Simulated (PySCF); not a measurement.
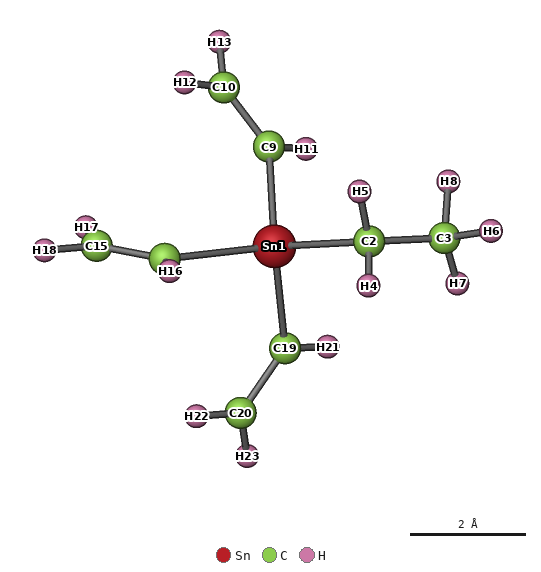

Starting structure of C₈H₁₄Sn. Style: ball-and-stick. Shown face on.

The start comes from GFN2-xTB. Its atoms were then displaced at random by about 0.03 Å.

Theory: PBE0-D3(BJ)/def2-SVP geometry optimisation, gas phase in PySCF 2.14.0, density-fitted response routines.

```xyz
23

Sn   -0.0042   -0.0501    0.0010
C    -0.1101    0.0675    2.2057
C     0.5279   -1.1154    2.8310
H    -1.0339    0.1371    2.5177
H     0.3821    0.9842    2.4949
H     0.5384   -1.0030    3.9348
H     0.1270   -2.0437    2.5789
H     1.6787   -1.1529    2.5446
C     1.9803   -0.0036   -0.6871
C     2.6425    1.0260   -1.1497
H     2.4467   -0.9943   -0.7160
H     2.2301    2.0205   -1.1870
H     3.5855    0.9912   -1.5598
C    -1.1479    1.7887   -0.7698
C    -1.0106    2.1787   -2.0326
H    -1.7295    2.3629   -0.0753
H    -0.3759    1.7475   -2.7709
H    -1.5556    3.1042   -2.3625
C    -1.0548   -1.8133   -0.6998
C    -2.2907   -1.8078   -1.3038
H    -0.5702   -2.7143   -0.5491
H    -2.7575   -0.9969   -1.5609
H    -2.6409   -2.7236   -1.7063
```

**Predict the outcome.**

The largest move after the best rigid fit is that of H22, 0.42 Å. By element the largest moves are H 0.42 Å, C 0.23 Å, Sn 0.13 Å. Some distances before and after: Sn1–C14 2.299 → 2.142 Å, C20–H22 0.970 → 1.097 Å, C2–H4 0.978 → 1.102 Å, C3–H8 1.187 → 1.102 Å. Among the angles between lasting bonds that change: C2–Sn1–C14 105.6° → 112.0°, Sn1–C9–H11 113.0° → 118.3°, C14–C15–H17 127.0° → 122.3°. Over 11 geometry steps the energy falls by 35.7 kcal/mol.

The structure at the end:

```xyz
23

Sn   -0.0882    0.0206    0.0785
C    -0.0663    0.0573    2.2416
C     0.6350   -1.1531    2.8448
H    -1.1107    0.1248    2.5860
H     0.4310    0.9929    2.5443
H     0.6452   -1.1143    3.9470
H     0.1416   -2.0970    2.5614
H     1.6850   -1.2224    2.5164
C     1.9261    0.0088   -0.6573
C     2.5059    1.0713   -1.2235
H     2.5082   -0.9179   -0.5684
H     1.9789    2.0245   -1.3497
H     3.5391    1.0423   -1.5928
C    -1.0939    1.7242   -0.7428
C    -0.9807    2.0892   -2.0244
H    -1.7400    2.3226   -0.0875
H    -0.3512    1.5416   -2.7358
H    -1.5114    2.9598   -2.4305
C    -1.0992   -1.7406   -0.6121
C    -2.1487   -1.6888   -1.4376
H    -0.7419   -2.7246   -0.2809
H    -2.5480   -0.7372   -1.8088
H    -2.6586   -2.5946   -1.7897
```

The end point in the same view:

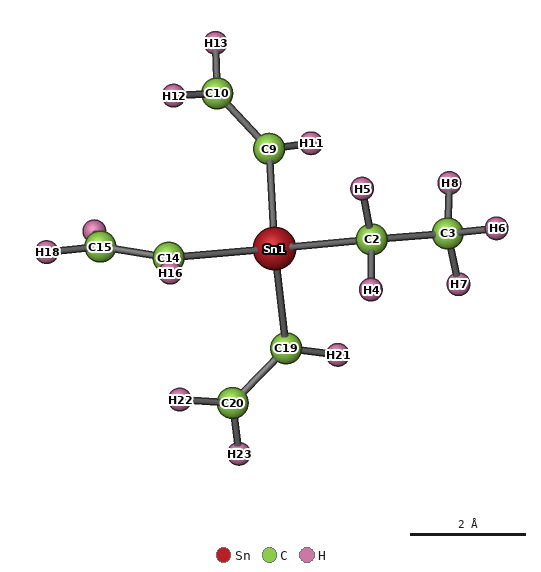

A run of the PBE0-D3(BJ)/def2-SVP geometry optimisation behind this (23 atoms in its input) needed 6.1 min of wall time on one thread of Arm Neoverse V1, with a peak memory of 1 GiB. The host was shared with other jobs.
